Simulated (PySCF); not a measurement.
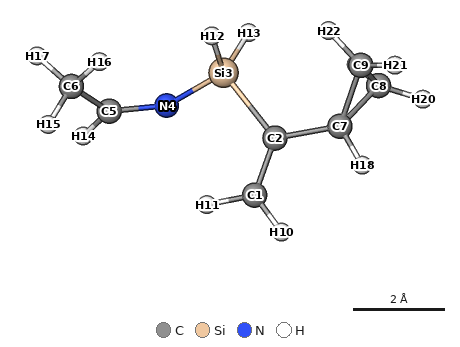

C₇H₁₃NSi, before the relaxation. Style: ball-and-stick. Shown face on.

The start comes from GFN2-xTB. Its atoms were then displaced at random by about 0.01 Å.

The calculation used PySCF, PBE0-D3(BJ)/def2-SVP geometry optimisation, gas phase.

```xyz
22

C     0.2770   -2.0238    0.0700
C     0.7667   -0.7787   -0.0012
Si   -0.3488    0.7248   -0.3366
N    -1.6959    0.0888   -1.0868
C    -2.9488    0.0011   -0.8284
C    -3.6635    0.5190    0.3892
C     2.2294   -0.5857    0.2128
C     3.0394    0.3237   -0.6921
C     2.7852    0.7131    0.7532
H     0.8597   -2.8724    0.2800
H    -0.8007   -2.1823   -0.0891
H    -0.4703    1.4847    0.9393
H     0.1496    1.6395   -1.3744
H    -3.6063   -0.4876   -1.5420
H    -4.1629   -0.3252    0.8930
H    -2.9660    1.0054    1.0839
H    -4.4238    1.2380    0.0872
H     2.7207   -1.4806    0.5427
H     2.4979    0.8516   -1.4560
H     3.9865   -0.0021   -0.9725
H     3.5958    0.6526    1.4191
H     2.1141    1.5002    0.9205
```

**What does the optimiser find from here?**

Over 26 geometry steps the energy falls by 40.5 kJ/mol. The atom that moves furthest after the best rigid fit is H15 (1.23 Å). Largest moves by element: H 1.23 Å, N 0.80 Å, C 0.57 Å, Si 0.52 Å. Among the contacts that change: Si3–N4 1.668 → 1.747 Å, C8–H20 1.040 → 1.093 Å, C1–H10 1.051 → 1.097 Å, C9–H21 1.051 → 1.093 Å. Among the angles between lasting bonds that change: N4–Si3–H12 120.9° → 114.9°, N4–Si3–H13 101.2° → 106.9°, C1–C2–Si3 122.0° → 117.5°. Among other motions, torsion angles change about C2–Si3 by about 30°, Si3–N4 by about 25°, C2–C7 by about 20°.

Final geometry:

```xyz
22

C     0.5663   -2.2825   -0.2965
C     0.9193   -0.9885   -0.2383
Si   -0.4036    0.2911   -0.6248
N    -1.9336   -0.5506   -0.6760
C    -3.0999   -0.2212   -0.3206
C    -3.5642    1.0678    0.2862
C     2.3140   -0.5835    0.0711
C     2.8749    0.7456   -0.3704
C     2.6161    0.5019    1.0787
H     1.2971   -3.0806   -0.1155
H    -0.4604   -2.5787   -0.5287
H    -0.3363    1.4208    0.3663
H    -0.1927    0.8930   -1.9784
H    -3.9145   -0.9605   -0.4769
H    -4.1451    0.8702    1.2017
H    -2.7327    1.7462    0.5209
H    -4.2510    1.5740   -0.4133
H     3.0249   -1.4176    0.0676
H     2.2108    1.4324   -0.9047
H     3.9077    0.7689   -0.7275
H     3.4674    0.3424    1.7455
H     1.7706    1.0138    1.5457
```

After the run, drawn alike:

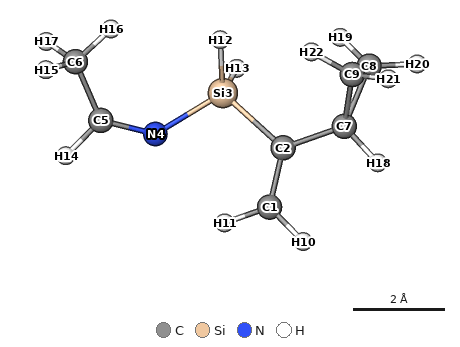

Time and hardware: the PBE0-D3(BJ)/def2-SVP geometry optimisation behind this (22 atoms in its input) took 7.8 min (wall time) on one thread of Arm Neoverse V2, with a peak memory of 0.88 GiB. The host was shared with other jobs, which can slow a run.
